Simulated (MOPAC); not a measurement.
# C2H3ClF2Si (SMILES C=C[Si](F)(F)Cl) at PM6-D3

Aim: the adiabatic ionisation energy of C2H3ClF2Si at PM6-D3, from 2 runs. 

Program for the calculation: MOPAC 23.2.5.

10 further runs of the same task are left out: 10 set aside as unsound or not needed.

## Step 1: The molecule

C2H3ClF2Si: 9 atoms, total charge 0, spin state singlet. SMILES: `C=C[Si](F)(F)Cl`. All atoms were displaced at random from a relaxed shape. The run starts from this shape.

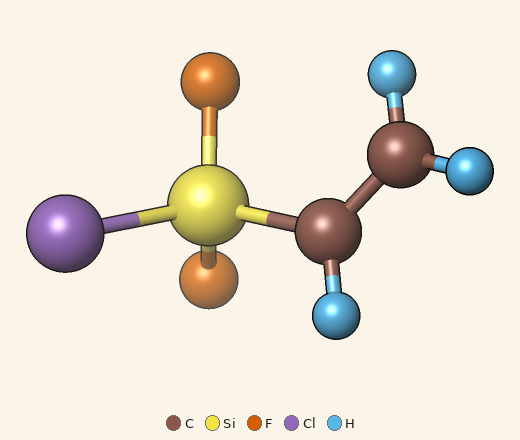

The structure, seen from a chosen angle (carbon brown, silicon yellow, fluorine orange, chlorine purple, hydrogen blue).

## Step 2: A geometry optimisation at PM6-D3

File c2h3clf2si.mop:

```
CYCLES=300 DISP GNORM=0.02 MULLIK GRADIENTS PM6-D3 AUX(PRECISION=6) T=10M THREADS=1
PM6-D3 optimise

C     -0.983107    -1.259121    -0.133661
C     -0.285390    -0.245156    -0.668397
Si     0.811652     0.860748     0.333453
F      0.824265     0.355885     1.854232
F      2.303274     0.812451    -0.193771
Cl     0.254756     2.812253     0.300666
H     -1.601253    -1.891720    -0.724172
H     -0.879987    -1.488175     0.912786
H     -0.348851    -0.001097    -1.747821
```

Launch:

```bash
$ mopac c2h3clf2si.mop
```

c2h3clf2si.out:

```text
MOPAC v23.2.5
PM6-D3 CALCULATION RESULTS
[...]
 *  GNORM      - EXIT WHEN GRADIENT NORM DROPS BELOW 0.020
[...]
           Empirical Formula: C2 H3 Si F2 Cl  =     9 atoms
      MOLECULAR POINT GROUP   :   C1
[...]
 CYCLE:     1 TIME:   0.016 TIME LEFT: 10.00M  GRAD.:    54.184 HEAT: -219.8166
[...]
 CYCLE:    67 TIME:   0.008 TIME LEFT:  9.99M  GRAD.:     0.020 HEAT: -222.6699
[...]
     SCF FIELD WAS ACHIEVED
[...]
                              SUM =       -222.66986 KCAL/MOL = FINAL HEAT OF FORMATION
          TOTAL ENERGY            =      -1560.56559 EV
          ELECTRONIC ENERGY       =      -4249.06257 EV
          CORE-CORE REPULSION     =       2688.49698 EV
          COSMO AREA              =        134.48 SQUARE ANGSTROMS
          COSMO VOLUME            =        125.63 CUBIC ANGSTROMS
          GRADIENT NORM           =          0.01963          =       0.00654 PER ATOM
          IONIZATION POTENTIAL    =         10.862912 EV
          HOMO LUMO ENERGIES (EV) =        -10.863 -0.232
          NO. OF FILLED LEVELS    =         18
          MOLECULAR WEIGHT        =        128.5810         POINT GROUP:  C1
[...]
                             CARTESIAN COORDINATES
   1    C       -1.017459178    -1.209633864    -0.151309294
   2    C       -0.221197123    -0.252963793    -0.629901042
   3   Si        0.819579314     0.865538808     0.347219036
   4    F        0.899012484     0.406305110     1.838065323
   5    F        2.279157526     0.820872491    -0.216183005
   6   Cl        0.208566917     2.736976781     0.312260791
   7    H       -1.634899549    -1.836968566    -0.787514280
   8    H       -1.126489419    -1.456585256     0.900643416
   9    H       -0.159439471    -0.065622026    -1.718245516
           Empirical Formula: C2 H3 Si F2 Cl  =     9 atoms
      MOLECULAR POINT GROUP   :   C1
[...]
              NET ATOMIC CHARGES AND DIPOLE CONTRIBUTIONS
  ATOM NO.   TYPE          CHARGE      No. of ELECS.   s-Pop       p-Pop       d-Pop
    1          C          -0.195111        4.1951     1.12112     3.07399
    2          C          -0.337501        4.3375     1.12524     3.21226
    3         Si           0.689676        3.3103     0.93022     1.07525     1.30486
    4          F          -0.264458        7.2645     1.92764     5.33682
    5          F          -0.265676        7.2657     1.92822     5.33746
    6         Cl          -0.075167        7.0752     1.99063     5.08208     0.00246
    7          H           0.136104        0.8639     0.86390
    8          H           0.145451        0.8545     0.85455
    9          H           0.166681        0.8333     0.83332
 DIPOLE           X         Y         Z       TOTAL
 POINT-CHG.    -2.082    -0.412    -1.120     2.400
 HYBRID         0.355    -0.391     0.141     0.547
 SUM           -1.727    -0.803    -0.979     2.141
[...]
 * JOB ENDED NORMALLY *
[...]
```

Run time: 0.52 s. Hardware: 1 thread of Arm Neoverse N1, shared host.

Step by step:

```tsv
step	energy from the first frame kept (eV)	largest force (eV/Å)
0	0.0000	1.3549
3	-0.0939	0.8406
6	-0.1111	0.3039
9	-0.1163	0.1001
12	-0.1198	0.2013
15	-0.1224	0.0596
18	-0.1230	0.0282
21	-0.1232	0.0124
24	-0.1232	0.0037
27	-0.1232	0.0032
30	-0.1232	0.0039
33	-0.1232	0.0091
36	-0.1233	0.0052
39	-0.1233	0.0035
42	-0.1233	0.0044
45	-0.1234	0.0088
48	-0.1236	0.0081
51	-0.1236	0.0061
54	-0.1236	0.0384
57	-0.1237	0.0042
60	-0.1237	0.0030
63	-0.1237	0.0027
66	-0.1237	0.0004
```

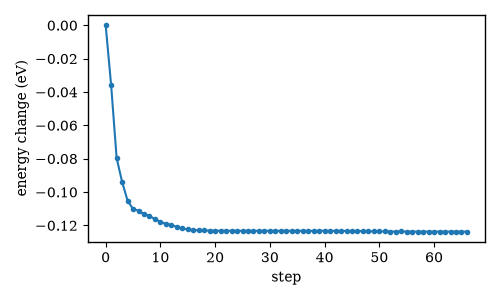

Energy along the run.

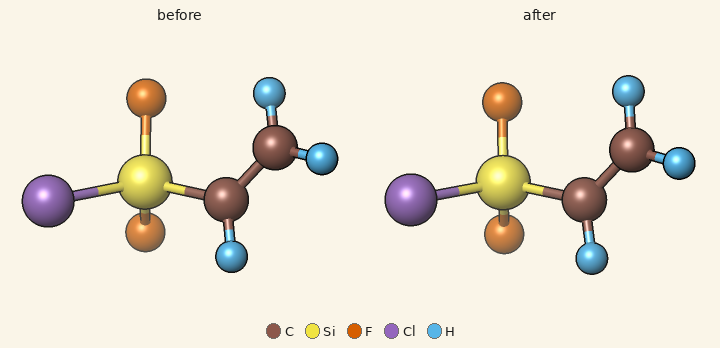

Before and after, at one scale.

After the run. Bond lengths: C1–C2 1.334 Å, C2–Si3 1.814 Å, Si3–F4 1.562 Å, Si3–F5 1.565 Å, Si3–Cl6 1.969 Å, C1–H7 1.086 Å, C1–H8 1.086 Å, C2–H9 1.106 Å. Some angles: C1–C2–Si3 126.3°, C2–Si3–F4 111.2°, C2–Si3–F5 108.9°, C2–Si3–Cl6 113.5°, F4–Si3–F5 106.7°, F4–Si3–Cl6 108.2°, F5–Si3–Cl6 108.1°, C1–C2–H9 120.5°, Si3–C2–H9 113.2°, C2–C1–H7 122.9°.

## Step 3: The doublet cation: a geometry optimisation at PM6-D3

File c2h3clf2si.mop:

```
DOUBLET UHF CYCLES=300 CHARGE=1 GNORM=0.05 DISP PM6-D3 AUX(PRECISION=6) THREADS=1
C2H3ClF2Si optimise

C     -1.017459 1    -1.209634 1    -0.151309 1
C     -0.221197 1    -0.252964 1    -0.629901 1
Si     0.819579 1     0.865539 1     0.347219 1
F      0.899012 1     0.406305 1     1.838065 1
F      2.279158 1     0.820872 1    -0.216183 1
Cl     0.208567 1     2.736977 1     0.312261 1
H     -1.634900 1    -1.836969 1    -0.787514 1
H     -1.126489 1    -1.456585 1     0.900643 1
H     -0.159439 1    -0.065622 1    -1.718246 1
```

Launch:

```bash
$ mopac c2h3clf2si.mop
```

c2h3clf2si.out (excerpt; [...] marks lines left out):

```text
MOPAC v23.2.5
PM6-D3 CALCULATION RESULTS
[...]
 *  GNORM      - EXIT WHEN GRADIENT NORM DROPS BELOW 0.050
[...]
           Empirical Formula: C2 H3 Si F2 Cl  =     9 atoms
      MOLECULAR POINT GROUP   :   C1
[...]
 CYCLE:     1 TIME:   0.125 TIME LEFT:  2.00D  GRAD.:   161.422 HEAT:  16.73844
[...]
 CYCLE:    76 TIME:   0.008 TIME LEFT:  2.00D  GRAD.:     0.048 HEAT: -4.372846
[...]
     SCF FIELD WAS ACHIEVED
[...]
                              SUM =         -4.37285 KCAL/MOL = FINAL HEAT OF FORMATION
          TOTAL ENERGY            =      -1551.09691 EV
          ELECTRONIC ENERGY       =      -4241.47790 EV
          CORE-CORE REPULSION     =       2690.38099 EV
          COSMO AREA              =        133.98 SQUARE ANGSTROMS
          COSMO VOLUME            =        125.31 CUBIC ANGSTROMS
          GRADIENT NORM           =          0.04829          =       0.01610 PER ATOM
          IONIZATION POTENTIAL    =         16.086715 EV
          ALPHA SOMO LUMO (EV)    =        -16.087 -6.942
          BETA  SOMO LUMO (EV)    =        -16.324 -7.951
          NO. OF ALPHA ELECTRONS  =         18
          NO. OF BETA  ELECTRONS  =         17
          MOLECULAR WEIGHT        =        128.5810         POINT GROUP:  C1
[...]
                             CARTESIAN COORDINATES
[...]
              NET ATOMIC CHARGES AND DIPOLE CONTRIBUTIONS
  ATOM NO.   TYPE          CHARGE      No. of ELECS.   s-Pop       p-Pop       d-Pop
    1          C           0.027502        3.9725     1.17313     2.79937
    2          C          -0.209446        4.2094     1.20051     3.00894
    3         Si           0.862767        3.1372     0.84415     1.00180     1.29129
    4          F          -0.248895        7.2489     1.92600     5.32289
    5          F          -0.233088        7.2331     1.92490     5.30818
    6         Cl           0.076846        6.9232     1.99097     4.92933     0.00285
    7          H           0.229112        0.7709     0.77089
    8          H           0.227445        0.7726     0.77255
    9          H           0.267757        0.7322     0.73224
 DIPOLE           X         Y         Z       TOTAL
 POINT-CHG.    -5.589    -4.616    -2.997     7.844
 HYBRID         0.198    -0.920    -0.127     0.950
 SUM           -5.390    -5.536    -3.125     8.335
[...]
                    (S**2)  =    0.757357
[...]
 * JOB ENDED NORMALLY *
[...]
```

Run time: 0.93 s. Hardware: 1 thread of Arm Neoverse N1, shared host.

The path in brief:

```tsv
step	energy from the first frame kept (eV)	largest force (eV/Å)
0	0.0000	4.4438
4	-0.3635	1.0054
8	-0.3865	0.1015
12	-0.4209	0.7954
16	-0.6943	1.0591
20	-0.8312	0.2224
24	-0.8688	0.3473
28	-0.9014	0.2312
32	-0.9123	0.0636
36	-0.9148	0.0327
40	-0.9152	0.0077
44	-0.9152	0.0124
48	-0.9152	0.0025
52	-0.9153	0.0084
56	-0.9153	0.0063
60	-0.9154	0.0050
64	-0.9154	0.0103
68	-0.9154	0.0051
72	-0.9154	0.0055
75	-0.9155	0.0011
```

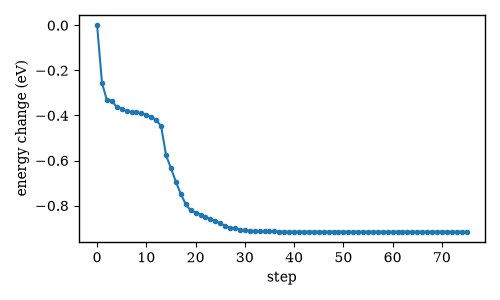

Energy along the run.

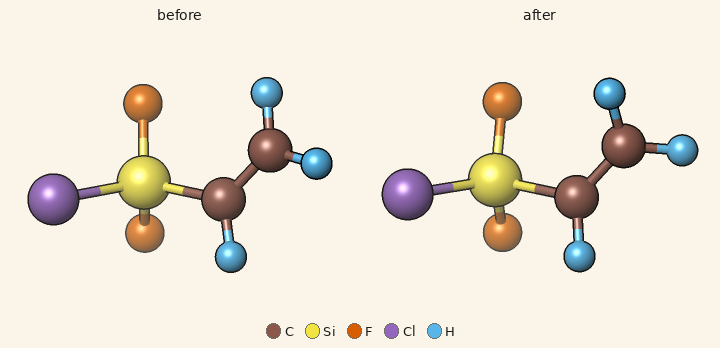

Before and after, at one scale.

After the run. Bond lengths: C1–C2 1.339 Å, C2–Si3 1.910 Å, Si3–F4 1.546 Å, Si3–F5 1.540 Å, Si3–Cl6 1.920 Å, C1–H7 1.111 Å, C1–H8 1.108 Å, C2–H9 1.116 Å. Some angles: C1–C2–Si3 123.1°, C2–Si3–F4 106.1°, C2–Si3–F5 105.7°, C2–Si3–Cl6 110.4°, F4–Si3–F5 109.9°, F4–Si3–Cl6 111.8°, F5–Si3–Cl6 112.7°, C1–C2–H9 128.6°, Si3–C2–H9 108.0°, C2–C1–H7 122.8°.

## Step 4: Results

Level: PM6-D3.

| quantity | value |
| --- | --- |
| run 1, PM6-D3: total energy at the end | -57.34973 Eh |
| run 1, PM6-D3: dipole moment | 2.14 D |
| run 1, PM6-D3: HOMO energy | -10.86 eV |
| run 1, PM6-D3: LUMO energy | -0.23 eV |
| run 1, PM6-D3: HOMO–LUMO gap | 10.63 eV |
| run 1, PM6-D3: dispersion energy | -7.89 kJ/mol |
| run 1, PM6-D3: heat of formation | -222.7 kcal/mol |
| doublet cation: total energy at the end | -57.00176 Eh |
| doublet cation: HOMO energy (over α and β) | -16.09 eV |
| doublet cation: LUMO energy (over α and β) | -7.95 eV |
| doublet cation: dispersion energy | -8.12 kJ/mol |
| doublet cation: heat of formation | -4.4 kcal/mol |
| doublet cation: ⟨S²⟩ | 0.757 |
| adiabatic ionisation energy (to the doublet cation, no zero-point term) | 9.466 eV |

The adiabatic ionisation energy (to the doublet cation, no zero-point term) is 9.47 eV (913 kJ/mol). The optimisation (run 1, PM6-D3) took 66 steps and changed the energy by -0.124 eV. Mulliken charges (run 1, PM6-D3) run from -0.48 on C2 to +1.06 on Si3. The optimisation (doublet cation) took 75 steps and changed the energy by -0.915 eV.
